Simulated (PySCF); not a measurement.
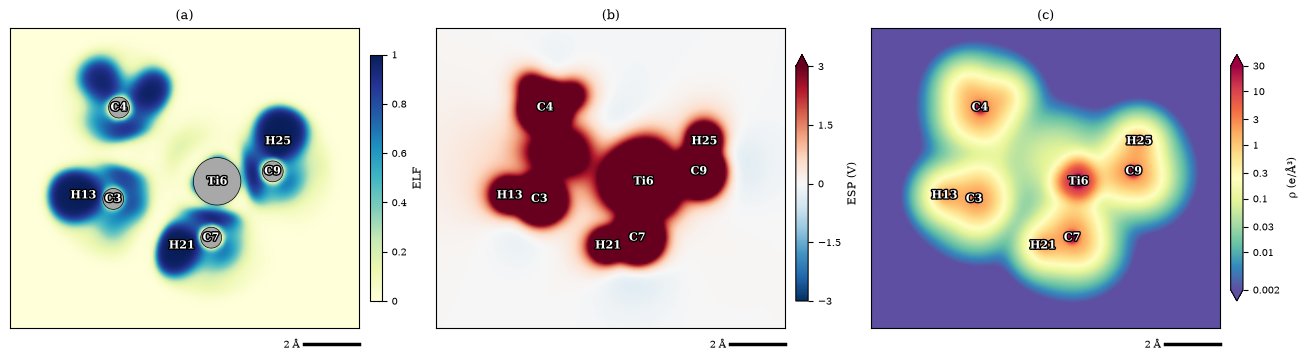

C6H18STi2. (a) electron localisation function; (b) electrostatic potential; (c) total electron density on the plane of atoms C7, Ti6 and C9. Grey discs cover the atomic cores in the ELF map.

Geometry: PBE0-D3(BJ)/def2-SVP.

The calculation used PySCF, wB97X-D/def2-SVPD, SCF density, gas phase.

```xyz
27

Ti    1.2241   -1.3242   -0.0257
C     1.9113   -3.1709   -0.5634
C     1.5264   -0.1325   -1.6686
C     2.4139   -0.6348    1.4934
S    -0.9779   -1.4858    0.5361
Ti   -1.6478    0.6761    0.2869
C    -2.0661    1.1487   -1.6619
C    -0.2859    2.0339    0.9985
C    -3.3781    0.9790    1.3283
H     1.7769   -3.8878    0.2637
H     1.3539   -3.5225   -1.4480
H     2.9844   -3.0862   -0.8108
H     2.6062   -0.1834   -1.8992
H     0.9559   -0.5464   -2.5177
H     1.2426    0.9208   -1.5149
H     2.9714   -1.4921    1.9108
H     3.1336    0.1006    1.0925
H     1.8138   -0.1673    2.2905
H    -2.4459    2.1847   -1.7061
H    -2.8397    0.4578   -2.0385
H    -1.1654    1.0611   -2.2913
H    -0.4151    2.0860    2.0944
H     0.7677    1.8044    0.7739
H    -0.5429    3.0151    0.5595
H    -3.2405    0.6949    2.3851
H    -3.6401    2.0503    1.2643
H    -4.1893    0.3747    0.8883
```

What do the fields say about this system?

Answer. The section cuts through C, Ti and H sites.
C–Ti (2.04 Å): ρ at the midpoint is about 0.84 e/Å³; the ELF peaks at about 0.95 in the valence shell of C, 0.7 Å from its nucleus, and is about 0.60 at the midpoint.
C–H (1.11 Å): ρ is about 1.8 e/Å³ halfway; the ELF climbs to about 1 towards the hydrogen, as it does in any bond to H; an ordinary covalent bond to hydrogen.
Outside the dense part of the molecule the potential is most negative (−0.3 V) near C7.

Time and hardware: the TDDFT wB97X-D/def2-SVPD run behind this (27 atoms in its input) needed 2.8 min on 2 threads of Intel Xeon Platinum 8559C, with a peak memory of 3 GiB. The host was shared with other jobs.
